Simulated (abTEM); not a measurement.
# Simulated microscope pictures of Be₂C along [001]

Be₂C (space group Fm3̄m, No. 225), a = 4.348 Å. Multislice simulation (abTEM) with 200 keV electrons focused to a probe of 18 mrad half-angle, through 35 Å of crystal along [001], averaged over 2 snapshots of vibrating atoms. The potential is that of free atoms plus the change by bonding from a PBE density from GPAW (a 550 eV cutoff and 9 × 9 × 9 k-points). The annular bright-field detector collects from 9 to 18 mrad. Columns that are equal by symmetry are averaged. Symbols in the lower left quarter mark the atom columns.

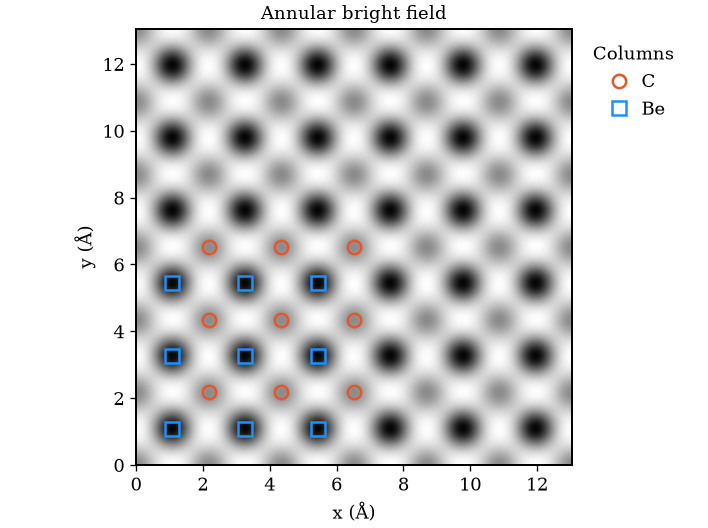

In the annular bright field atoms are dark: the Be column lies about 11 % under the open gap and C about 5 %. In the length of one repeat the Be column holds two atoms and the C column one.

The run says nothing on whether this crystal structure is the stable one.

Measured cost: 12 s on 1 thread of Intel Xeon at 2.80GHz (Skylake/Cascade Lake), shared host (abTEM, STEM image, Be2C).
